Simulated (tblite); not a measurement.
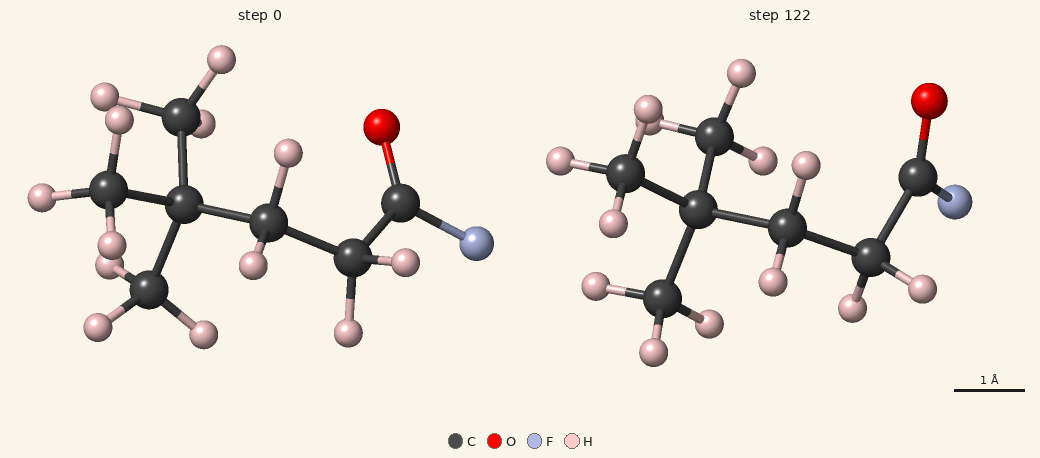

The structure of C7H13FO before (left) and after (right) a relaxation, at one scale.

The picture is a ball-and-stick view, seen at a tilt.

All numbers below come from tblite, GFN2-xTB geometry optimisation, gas phase. 

Summarise the run.

The largest move after the best rigid fit is that of the O atom, 1.19 Å. Largest moves by element: O 1.19 Å, F 0.92 Å, H 0.88 Å, C 0.46 Å. Among the contacts that change: C–C 1.462 → 1.531 Å, C–C 1.478 → 1.540 Å, C–H 1.155 → 1.095 Å, C–H 1.137 → 1.091 Å. Bond angles that change, for instance: C–C–C 120.3° → 112.3°, H–C–H 100.4° → 107.5°, C–C–C 102.1° → 108.8°. Among other motions, groups turn about C–C by about 40°, C–C by about 25°, C–C by about 20°. The energy falls by 112.6 kJ/mol in 122 geometry steps. Cost: 1 s on 1 thread of Arm Neoverse V1, on a shared host.
